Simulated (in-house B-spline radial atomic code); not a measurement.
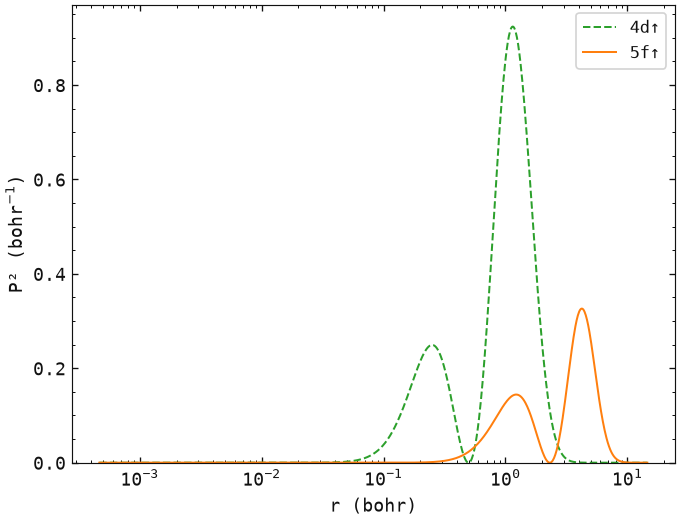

System: Tc⁵⁺ (Z = 43, 38 electrons), configuration [Ar] 3d10 4s2 4p5 4d2 5f1 (high spin). Computed with an in-house B-spline radial code: scalar-relativistic (spin-free one-electron X2C) LDA (Slater, VWN5), spin-polarised, spherical fractional occupations, Fermi nucleus, basis-set limit. Radial functions and radii carry no picture-change correction.

```
Z = 43
electrons = 38.0
configuration = [Ar] 3d10 4s2 4p5 4d2 5f1
hamiltonian = x2c
method = lda,vwn
spin_polarised = True
nucleus = fermi
rms_radius = 4.411169945885085
mass_number = 97
atomic_mass = 96.90636072
speed_of_light = 137.035999084
```

Launched within a batch that task.json describes:
```bash
python run_scf.py task.json out
```

The plot shows the radial probability densities P² of 4d up and 5f up.

Question: Read the plot.

Answer: 4d up: outer maximum at 1.15 bohr, ⟨r⟩ = 1.31 bohr, 1 node, eigenvalue −75.2 eV; 5f up: outer maximum at 4.24 bohr, ⟨r⟩ = 4.16 bohr, 1 node, eigenvalue −21.7 eV.

Run time: the run behind this needed 0.13 s (wall time) on one thread (processor not recorded).
